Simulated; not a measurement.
SiH₄S₂O: several calculations on one system

## 1. Relaxation

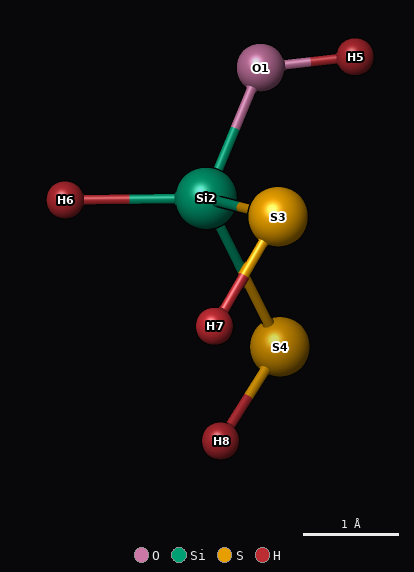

SiH4S2O, before the relaxation. The picture is a ball-and-stick view, seen from a free direction.

The run was meant to prepare an end point of a later path (torsion) calculation, from a guessed geometry; whether the relaxed structure still is that end point isn't judged here.

Level of theory: RKS PBE-D4/def2-SVP.

Input file:
```yaml
crystal:
  periodic: [false, false, false]
  atoms:
    - { symbol: O, position_ang: [-0.7526, 1.5921, -0.6819] }
    - { symbol: Si, position_ang: [-0.0301, 0.4581, 0.1663] }
    - { symbol: S, position_ang: [1.4592, -0.3474, -1.0959] }
    - { symbol: S, position_ang: [-1.3698, -1.0606, 0.5694] }
    - { symbol: H, position_ang: [-1.1942, 1.3286, -1.5437] }
    - { symbol: H, position_ang: [0.55, 1.0055, 1.4194] }
    - { symbol: H, position_ang: [2.0174, -1.2022, -0.177] }
    - { symbol: H, position_ang: [-0.5876, -1.8312, 1.2876] }
basis:
  gaussian: { orbitals: def2-SVP }
hamiltonian:
  xc: pbe
  dispersion: d4
relax:
  f_tol: 0.015
  max_steps: 40
output:
  orbitals: {}
```

Command:
```bash
dft run input.yaml --threads 1 --pin off --max-ram 2048MiB --backend cpu --events-out ev --progress --plain --runs-dir out
```

Where does the relaxation end?

Answer. The energy falls by 11.3 kcal/mol in 24 accepted moves (31 points after the start). Largest force component: 2.5 eV/Å at the start, 0.0083 eV/Å at the end. The line search rejected the trial steps at points 8, 12, 17, 21, 22, 25, 30 of the run, counted from 0. The largest move after the best rigid fit is that of H8, 1.13 Å. By element the largest moves are H 1.13 Å, S 0.88 Å, Si 0.18 Å, O 0.13 Å. Some distances before and after: Si2–S4 2.065 → 2.162 Å, O1–Si2 1.590 → 1.673 Å, Si2–S3 2.112 → 2.165 Å, S4–H8 1.312 → 1.363 Å. Bond angles that change, for instance: O1–Si2–S4 109.5° → 116.6°, O1–Si2–H6 111.4° → 104.6°, S4–Si2–H6 111.1° → 104.6°. Among other motions, groups turn about Si2–S4 by about 110°, Si2–S3 by about 30°.

The structure at the end:

```xyz
8

O    -0.8577    1.5091   -0.6932
Si    0.0830    0.5292    0.2831
S     1.6076   -0.3374   -0.9870
S    -0.9405   -1.0564    1.3384
H    -1.2328    1.0747   -1.4804
H     0.5808    1.4356    1.3594
H     1.8758   -1.3509   -0.1167
H    -1.0239   -1.8609    0.2407
```

After the run, drawn alike:

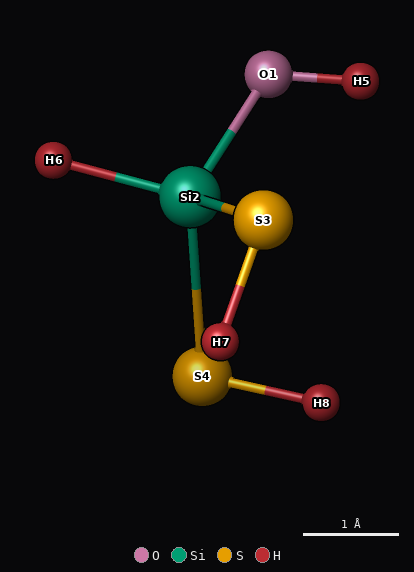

## 2. Relaxation

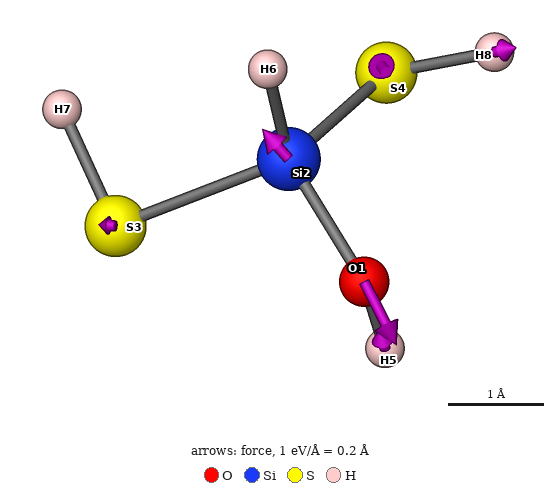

Starting geometry of SiH$_{4}$S$_{2}$O with the computed forces as purple arrows. The picture is a ball-and-stick view, seen at a tilt.

The run was meant to prepare an end point of a later path (torsion) calculation, from a guessed geometry; whether the relaxed structure still is that end point isn't judged here.

All numbers below come from RKS PBE-D4/def2-SVP.

Input file:
```yaml
crystal:
  periodic: [false, false, false]
  atoms:
    - { symbol: O, position_ang: [-0.7526, 1.5921, -0.6819] }
    - { symbol: Si, position_ang: [-0.0301, 0.4581, 0.1663] }
    - { symbol: S, position_ang: [1.4592, -0.3474, -1.0959] }
    - { symbol: S, position_ang: [-1.3698, -1.0606, 0.5694] }
    - { symbol: H, position_ang: [-1.1942, 1.3286, -1.5437] }
    - { symbol: H, position_ang: [0.55, 1.0055, 1.4194] }
    - { symbol: H, position_ang: [2.0174, -1.2022, -0.177] }
    - { symbol: H, position_ang: [-2.28221, -0.35959, 1.19992] }
basis:
  gaussian: { orbitals: def2-SVP }
hamiltonian:
  xc: pbe
  dispersion: d4
relax:
  f_tol: 0.015
  max_steps: 40
```

Run as
```bash
dft run input.yaml --threads 1 --pin off --max-ram 2048MiB --backend cpu --events-out ev --progress --plain --runs-dir out
```

Question: Is this structure relaxed? If not, where do the atoms go?

Answer: It isn't relaxed: the largest force vector, on O1, is 3.80 eV/Å. The final displacements have little in common with the starting forces (cosine between the two patterns 0.15). Over 9 accepted moves (11 points after the start) the energy falls by 36.4 kJ/mol. The largest force component goes from 2.6 to 0.012 eV/Å. The line search rejected the trial steps at points 6, 9 of the run, counted from 0. The largest move after the best rigid fit is that of H8, 0.47 Å. Largest moves by element: H 0.47 Å, S 0.23 Å, O 0.18 Å, Si 0.08 Å. Some distances before and after: Si2–S4 2.065 → 2.162 Å, O1–Si2 1.590 → 1.672 Å, S4–H8 1.312 → 1.364 Å, Si2–S3 2.112 → 2.160 Å. Among the angles between lasting bonds that change: O1–Si2–H6 111.4° → 103.5°, O1–Si2–S4 109.5° → 115.6°, Si2–S4–H8 98.7° → 93.7°. Among other motions, groups turn about Si2–S3 by about 30°, Si2–S4 by about 25°.

## 3. Path

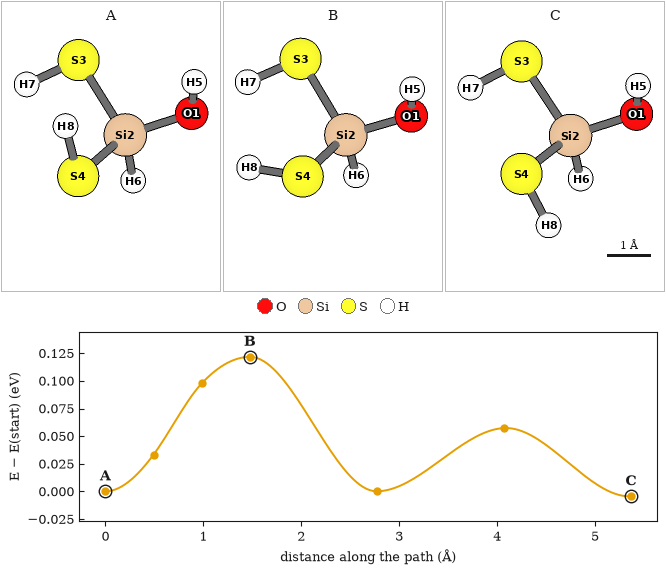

A nudged-elastic-band calculation for SiH4S2O. Images are numbered from 0 (start) to 6 (end). Frames A to C are images 0, 3, 6. A ball-and-stick model, seen from a free direction.

Level of theory: RKS PBE-D4/def2-SVP. Settings: 5 movable images; climbing image; force threshold 0.03 eV/Å; iteration limit 47; starting path through a guess of the saddle point.

**What happens along the path, and what is the barrier?**

The energy climbs by 0.122 eV to image 3 and then falls by 0.126 eV, so the end point sits at −0.004 eV. The profile has 2 maxima (images 3, 5) with a dip at image 4 (0.000 eV), so the process runs in steps. The path has more than one stage, and so few images may leave a stage unresolved. No bond forms or breaks between the ends. Among the angles between lasting bonds that change up to the highest image: O1–Si2–S4 116.6° → 108.5°, S4–Si2–H6 104.6° → 111.7°. The band converged in 24 iterations. The largest component of the band force went from 150 to 0.029 eV/Å. The climbing image converged on the top of the path. Its vibrational analysis gives one imaginary mode (198i cm⁻¹), as a transition state must have.

Wall times: PBE-D4/def2-SVP vibrational analysis, 2.1 min; PBE-D4/def2-SVP relaxation (2 runs, 8 atoms), 91 s to 4.7 min each; PBE-D4/def2-SVP path search (8 atoms), 12 min. They ran on one thread of Intel Xeon at 2.5 GHz (Skylake/Cascade Lake). This isn't a like-for-like benchmark. The hosts were shared with other jobs. The program was a development build.
